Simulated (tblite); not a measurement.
Run report: C4H10BOP, frequency calculation

The run: frequency calculation of C4H10BOP. Method and program: GFN2-xTB harmonic vibrations, gas phase (tblite 0.8.0).

It belongs to a series of runs on one base structure; here: constitutional isomer.

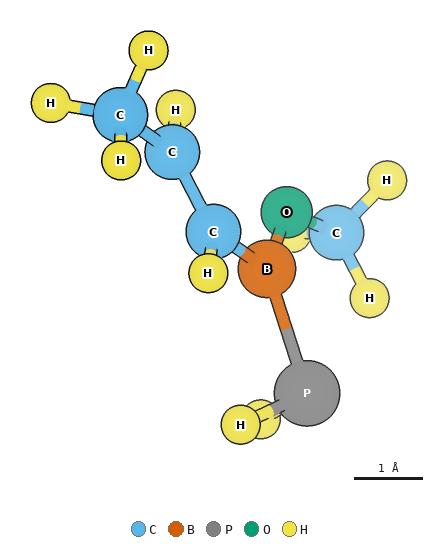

*The structure as given in the input (ball-and-stick view, seen at a tilt).*

Bond lengths as drawn: B–C 1.56 Å, B–O 1.33 Å, B–P 1.95 Å, C–C 1.33 to 1.49 Å, C–H 1.08 to 1.10 Å, C–O 1.40 Å and H–P 1.38 Å.

Key numbers

| quantity | value |
| --- | --- |
| outcome | converged |
| total energy | −584.3326 eV |
| zero-point energy | 82.7690 kcal/mol |
| hardware | 1 CPU thread, shared host |
| wall time | 0.86 s |
| peak memory | 0.18 GiB |

The input
```
{"job": {"kind": "ir", "xc": "GFN2-xTB", "basis": "xTB"}, "charge": 0, "multiplicity": 1}
C      3.157945    -0.020546     0.553707
C      1.705690    -0.271477     0.338780
C      0.720099     0.566243     0.658741
B     -0.790709     0.275596     0.414097
P     -2.091733     1.700955     0.668792
O     -1.142090    -0.967674     0.092496
C     -2.450099    -1.425657    -0.123905
H      3.325040     0.938933     1.037152
H      3.584087    -0.809862     1.172946
H      3.686556    -0.034121    -0.399489
H      1.457782    -1.220438    -0.119141
H      0.995447     1.516464     1.107981
H     -2.576886     1.696254    -0.628352
H     -1.220455     2.740871     0.414289
H     -2.585144    -1.637213    -1.188028
H     -2.587536    -2.348316     0.443809
H     -3.194990    -0.687983     0.195677
```

The first line tells a small driver script what to run in tblite; the rest is the geometry in Å.

Launch command:
```bash
OMP_NUM_THREADS=1 python <driver script> task.json out
```

Log
```
mode    cm-1     km/mol
  1      47.9      0.39
  2      83.9      0.99
  3     102.9      1.09
  4     117.7      0.90
  5     142.3     11.13
  6     163.7      1.05
  7     205.0      1.19
  8     223.4      3.46
  9     296.7      0.82
 10     352.1      3.09
 11     413.1     40.95
 12     438.6      1.00
 13     656.5     14.77
 14     688.7      9.11
 15     743.1      6.65
 16     758.3     17.37
 17     920.5    209.02
 18     978.2     19.98
 19    1011.1     15.86
 20    1037.8      3.26
 21    1071.9      0.91
 22    1118.2      8.59
 23    1127.4      3.06
 24    1141.5     26.95
 25    1153.7     12.41
 26    1255.9      7.99
 27    1297.6    126.77
 28    1314.3    173.57
 29    1394.5      5.38
 30    1412.7     25.39
 31    1462.3      3.61
 32    1469.7      6.43
 33    1471.8      5.05
 34    1477.7     23.11
 35    1672.3    167.52
 36    2302.1    126.88
 37    2402.0    149.04
 38    2919.1     38.53
 39    2956.9     24.87
 40    2977.9     24.57
 41    2995.0     23.34
 42    3010.0     19.79
 43    3010.8     47.16
 44    3039.1     10.99
 45    3061.8     64.76
```

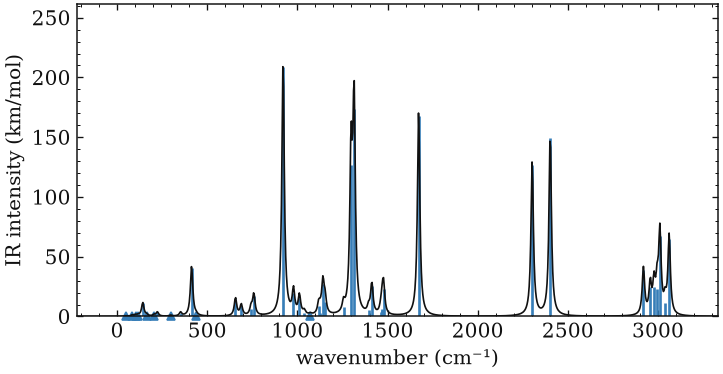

*Harmonic infrared spectrum, unscaled: sticks (degenerate modes added up, dark ones marked on the axis) with a Lorentzian envelope of 16 cm⁻¹ full width, scaled to the tallest stick.*

45 modes from 48 to 3062 cm⁻¹, none imaginary. The strongest line is at 920 cm⁻¹ (209 km/mol).

Hardware: one thread of Arm Neoverse N1. The machine was shared with other jobs.
